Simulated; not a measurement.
# C₆H₁₅B: energies up the ladder

The task, for C₆H₁₅B: energies up the ladder.

Method: the levels named in each step.

### 1 The system as given

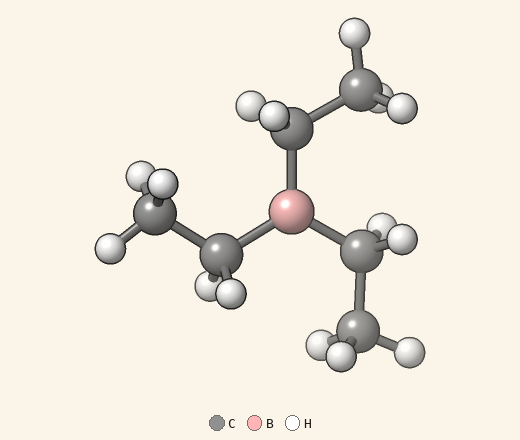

The starting structure, seen from a chosen angle (carbon grey, boron pink, hydrogen white).

As a file:

```xyz
22

C    -2.3972   -1.0804   -0.4195
C    -1.5705    0.1664   -0.1034
B    -0.0001    0.0020   -0.0062
C     0.6651   -1.4119   -0.2629
C     2.1855   -1.5148   -0.1377
C     0.9079    1.2521    0.3361
C     0.2089    2.5877    0.5918
H    -2.2577   -1.8396    0.3467
H    -3.4583   -0.8402   -0.4681
H    -2.1037   -1.5059   -1.3763
H    -1.9392    0.5945    0.8341
H    -1.7938    0.9265   -0.8591
H     0.2142   -2.1426    0.4159
H     0.3796   -1.7534   -1.2632
H     2.5082   -1.2490    0.8664
H     2.5239   -2.5291   -0.3440
H     2.6769   -0.8459   -0.8403
H     1.5231    1.0135    1.2094
H     1.6277    1.3919   -0.4770
H     0.9347    3.3702    0.8078
H    -0.3684    2.8939   -0.2774
H    -0.4682    2.5120    1.4396
```

### 2 A rough first relaxation, PBE-D4/def2-SVP

Contents of input.yaml:

```yaml
crystal:
  periodic: [false, false, false]
  atoms:
    - { symbol: C, position_ang: [-2.39724, -1.0804, -0.4195] }
    - { symbol: C, position_ang: [-1.57055, 0.16639, -0.1034] }
    - { symbol: B, position_ang: [-0.00012, 0.00199, -0.00619] }
    - { symbol: C, position_ang: [0.66511, -1.41191, -0.26292] }
    - { symbol: C, position_ang: [2.18549, -1.51482, -0.13767] }
    - { symbol: C, position_ang: [0.90792, 1.25209, 0.3361] }
    - { symbol: C, position_ang: [0.2089, 2.58768, 0.59181] }
    - { symbol: H, position_ang: [-2.25773, -1.83955, 0.34674] }
    - { symbol: H, position_ang: [-3.45829, -0.8402, -0.46809] }
    - { symbol: H, position_ang: [-2.1037, -1.50592, -1.3763] }
    - { symbol: H, position_ang: [-1.93923, 0.59454, 0.83406] }
    - { symbol: H, position_ang: [-1.79382, 0.92652, -0.85908] }
    - { symbol: H, position_ang: [0.21419, -2.14264, 0.41588] }
    - { symbol: H, position_ang: [0.37957, -1.75344, -1.26318] }
    - { symbol: H, position_ang: [2.50815, -1.24904, 0.8664] }
    - { symbol: H, position_ang: [2.52391, -2.5291, -0.34404] }
    - { symbol: H, position_ang: [2.67693, -0.84588, -0.84031] }
    - { symbol: H, position_ang: [1.52311, 1.01351, 1.20941] }
    - { symbol: H, position_ang: [1.62766, 1.39193, -0.47699] }
    - { symbol: H, position_ang: [0.93474, 3.37024, 0.80783] }
    - { symbol: H, position_ang: [-0.36845, 2.89393, -0.27743] }
    - { symbol: H, position_ang: [-0.46821, 2.51197, 1.43957] }
basis:
  gaussian: { orbitals: def2-SVP }
hamiltonian:
  xc: pbe
  dispersion: d4
relax:
  f_tol: 0.03
  max_steps: 200
```

The run is started by

```console
$ dft run input.yaml --threads 8 --pin off --max-ram 22528MiB --backend cpu --events-out ev --progress --plain --runs-dir out
```

Output:

```text
Warning: RAYON_NUM_THREADS=8 ignored (pool sized by the plan → 8); use --threads N
The last accepted step is kept in <dir> (removed where the run ends without a failure and the disk answers)
Engine: dft, aarch64-unknown-linux-gnu
Functional definition: PBE
  parameter kappa = 0.804
  parameter beta = 0.06672455060314922
  exchange = pbe_x(kappa = kappa, mu = beta*pi^2/3)
  correlation = pbe_c(beta = beta)
1972 factors; their error is unknown
mean field evaluation 1: about -7104.4261 eV, gradient 9.5e1 eV
mean field evaluation 2: about -7075.1495 eV, gradient 1.4e2 eV
mean field evaluation 4: about -7127.7233 eV, gradient 5.2e0 eV
mean field evaluation 8: about -7127.8041 eV, gradient 1.2e-1 eV
mean field evaluation 16: about -7127.7270 eV, gradient 6.0e-4 eV
mean field -7127.72699393 eV, -261.9391356802 hartree, gradient 2.1e-5 eV, S^2 0.000000; 0 other end points of the search recorded, 0 dependent functions left out
the calculation of the forces begins
reference -7127.72703461 eV, -261.9391371750 hartree; 28, 28 occupied and 145, 145 virtual orbitals, 1972 factors
relax step   1: F+E_penalty+E_count = -7128.18358624 eV  Δ(F+E_penalty+E_count) = +0.000e0 eV  max|allowed force component| = 9.183e-1 eV/Å  Δτ_max = 0.0000 Å  (29 SCF iters, accepted)
these checks for a lower state are left out or cut short: starts, cluster_reference, orbital_swaps, neighbouring_geometries, increment
1972 factors; their error is unknown
mean field -7127.88485841 eV, -261.9449370927 hartree, gradient 1.1e-5 eV, S^2 0.000000; 0 other end points of the search recorded, 0 dependent functions left out
the calculation of the forces begins
reference -7127.88489930 eV, -261.9449385952 hartree; 28, 28 occupied and 145, 145 virtual orbitals, 1972 factors
relax step   2: F+E_penalty+E_count = -7128.33870998 eV  Δ(F+E_penalty+E_count) = -1.551e-1 eV  max|allowed force component| = 4.114e-1 eV/Å  Δτ_max = 0.0434 Å  (28 SCF iters, accepted)
these checks for a lower state are left out or cut short: starts, cluster_reference, orbital_swaps, neighbouring_geometries, increment
1972 factors; their error is unknown
mean field evaluation 32: about -7127.9012 eV, gradient 1.1e-5 eV
mean field -7127.90116671 eV, -261.9455364118 hartree, gradient 1.1e-5 eV, S^2 0.000000; 0 other end points of the search recorded, 0 dependent functions left out
the calculation of the forces begins
reference -7127.90120762 eV, -261.9455379151 hartree; 28, 28 occupied and 145, 145 virtual orbitals, 1972 factors
relax step   3: F+E_penalty+E_count = -7128.35402310 eV  Δ(F+E_penalty+E_count) = -1.531e-2 eV  max|allowed force component| = 9.923e-2 eV/Å  Δτ_max = 0.0178 Å  (30 SCF iters, accepted)
these checks for a lower state are left out or cut short: starts, cluster_reference, orbital_swaps, neighbouring_geometries, increment
1972 factors; their error is unknown
mean field -7127.90131732 eV, -261.9455419464 hartree, gradient 1.1e-5 eV, S^2 0.000000; 0 other end points of the search recorded, 0 dependent functions left out
the calculation of the forces begins
reference -7127.90135818 eV, -261.9455434481 hartree; 28, 28 occupied and 145, 145 virtual orbitals, 1972 factors
relax step   4: F+E_penalty+E_count = -7128.35449864 eV  Δ(F+E_penalty+E_count) = -4.755e-4 eV  max|allowed force component| = 3.543e-2 eV/Å  Δτ_max = 0.0044 Å  (30 SCF iters, accepted)
these checks for a lower state are left out or cut short: starts, cluster_reference, orbital_swaps, neighbouring_geometries, increment
1972 factors; their error is unknown
mean field -7127.90138742 eV, -261.9455445227 hartree, gradient 2.2e-5 eV, S^2 0.000000; 0 other end points of the search recorded, 0 dependent functions left out
the calculation of the forces begins
reference -7127.90142827 eV, -261.9455460237 hartree; 28, 28 occupied and 145, 145 virtual orbitals, 1972 factors
relax step   5: F+E_penalty+E_count = -7128.35462493 eV  Δ(F+E_penalty+E_count) = -1.263e-4 eV  max|allowed force component| = 1.928e-3 eV/Å  Δτ_max = 0.0044 Å  (22 SCF iters, accepted)
1972 factors; their error is unknown
mean field evaluation 64: about -7127.9014 eV, gradient 6.6e-4 eV
mean field -7127.90138742 eV, -261.9455445227 hartree, gradient 2.3e-5 eV, S^2 0.000000; 1 other end points of the search recorded, 0 dependent functions left out
the calculation of the forces begins
reference -7127.90142827 eV, -261.9455460237 hartree; 28, 28 occupied and 145, 145 virtual orbitals, 1972 factors
Total energy: -7128.35466578 eV, -261.9622021950 hartree
Atom 0 at    -2.419914    -1.090719    -0.429186 Å, force    -0.001230    -0.000043    -0.000370 eV/Å
Atom 1 at    -1.573500     0.142608    -0.102819 Å, force     0.001034    -0.000307     0.000144 eV/Å
Atom 2 at    -0.000009     0.000683    -0.002067 Å, force    -0.000035    -0.000160     0.000454 eV/Å
Atom 3 at     0.685561    -1.403960    -0.253369 Å, force    -0.000264     0.001002     0.000210 eV/Å
Atom 4 at     2.207635    -1.527946    -0.144418 Å, force     0.000665    -0.000933    -0.000465 eV/Å
Atom 5 at     0.888529     1.264513     0.343391 Å, force    -0.000823    -0.000747    -0.000197 eV/Å
Atom 6 at     0.210902     2.614637     0.592278 Å, force     0.000639     0.001146    -0.000017 eV/Å
Atom 7 at    -2.288257    -1.889857     0.329857 Å, force     0.000456    -0.000449     0.000935 eV/Å
Atom 8 at    -3.504718    -0.862039    -0.475614 Å, force     0.000386     0.000415     0.000087 eV/Å
Atom 9 at    -2.138644    -1.533717    -1.407279 Å, force     0.000654     0.000624    -0.001363 eV/Å
Atom 10 at    -1.913361     0.610265     0.853197 Å, force     0.000481    -0.000838     0.001624 eV/Å
Atom 11 at    -1.768213     0.958428    -0.841346 Å, force     0.000343     0.000333    -0.001065 eV/Å
Atom 12 at     0.182550    -2.130945     0.429753 Å, force     0.000028     0.000407     0.001928 eV/Å
Atom 13 at     0.334929    -1.748969    -1.256818 Å, force    -0.000053     0.000301    -0.001160 eV/Å
Atom 14 at     2.569526    -1.250068     0.867470 Å, force    -0.000126     0.000406     0.001064 eV/Å
Atom 15 at     2.565955    -2.558584    -0.346032 Å, force    -0.000538     0.000135    -0.000036 eV/Å
Atom 16 at     2.725906    -0.857339    -0.861153 Å, force    -0.000389     0.000620    -0.001409 eV/Å
Atom 17 at     1.524882     0.977776     1.215750 Å, force    -0.000954    -0.000603     0.001664 eV/Å
Atom 18 at     1.643990     1.349965    -0.475667 Å, force    -0.000005     0.000021    -0.001197 eV/Å
Atom 19 at     0.938982     3.420347     0.820286 Å, force     0.000131    -0.000488    -0.000089 eV/Å
Atom 20 at    -0.376700     2.946982    -0.288791 Å, force     0.000139    -0.000295    -0.001586 eV/Å
Atom 21 at    -0.497688     2.565829     1.445278 Å, force    -0.000536    -0.000547     0.000844 eV/Å
Dipole moment:     0.000177     0.000482    -0.002244 e Å
```

Wall time 9.2 s (8 threads of Arm Neoverse V1, shared host); peak memory 0.27 GiB.

Step by step:

| step | energy from step 1 (eV) | largest force component (eV/Å) |
| --- | --- | --- |
| 1 | 0.0000 | 0.9183 |
| 2 | -0.1551 | 0.4114 |
| 3 | -0.1704 | 0.0992 |
| 4 | -0.1709 | 0.0354 |
| 5 | -0.1710 | 0.0019 |

Step 1 is the start.

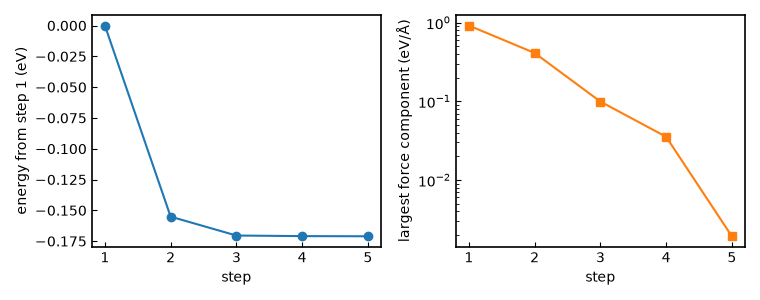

Energy and largest force along the relaxation.

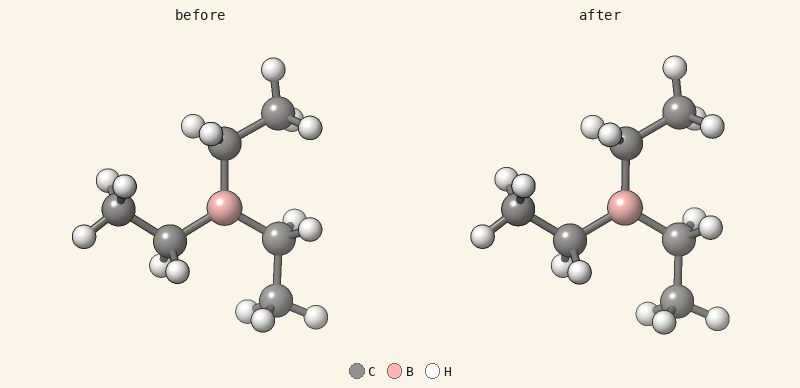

Before and after, at one scale.

Before: Bond lengths (14 of 21 bonds, heavy atoms first): C1–C2 1.529 Å, C2–B3 1.582 Å, B3–C4 1.584 Å, C4–C5 1.529 Å, B3–C6 1.583 Å, C6–C7 1.529 Å, C1–H8 1.088 Å, C1–H9 1.089 Å, C1–H10 1.088 Å, C2–H11 1.095 Å, C2–H12 1.095 Å, C4–H13 1.095 Å, C4–H14 1.095 Å, C5–H15 1.088 Å. Angles (14 of 39 angles, heavy atoms first): C1–C2–B3 117.7°, C2–B3–C4 120.0°, C2–B3–C6 120.1°, C4–B3–C6 120.0°, B3–C4–C5 117.7°, B3–C6–C7 117.6°, C1–C2–H11 108.3°, C1–C2–H12 108.3°, B3–C2–H11 108.8°, B3–C2–H12 108.5°, C2–C1–H8 110.7°, C2–C1–H9 110.9°, C2–C1–H10 110.8°, B3–C4–H13 108.8°.

After: Bond lengths (14 of 21 bonds, heavy atoms first): C1–C2 1.531 Å, C2–B3 1.583 Å, B3–C4 1.583 Å, C4–C5 1.531 Å, B3–C6 1.583 Å, C6–C7 1.531 Å, C1–H8 1.110 Å, C1–H9 1.110 Å, C1–H10 1.110 Å, C2–H11 1.117 Å, C2–H12 1.118 Å, C4–H13 1.117 Å, C4–H14 1.118 Å, C5–H15 1.110 Å. Angles (14 of 39 angles, heavy atoms first): C1–C2–B3 119.4°, C2–B3–C4 120.0°, C2–B3–C6 120.0°, C4–B3–C6 120.0°, B3–C4–C5 119.4°, B3–C6–C7 119.4°, C1–C2–H11 110.6°, C1–C2–H12 110.5°, B3–C2–H11 106.6°, B3–C2–H12 106.3°, C2–C1–H8 111.6°, C2–C1–H9 112.5°, C2–C1–H10 111.7°, B3–C4–H13 106.6°.

(Part 1 of 3 ends here.)
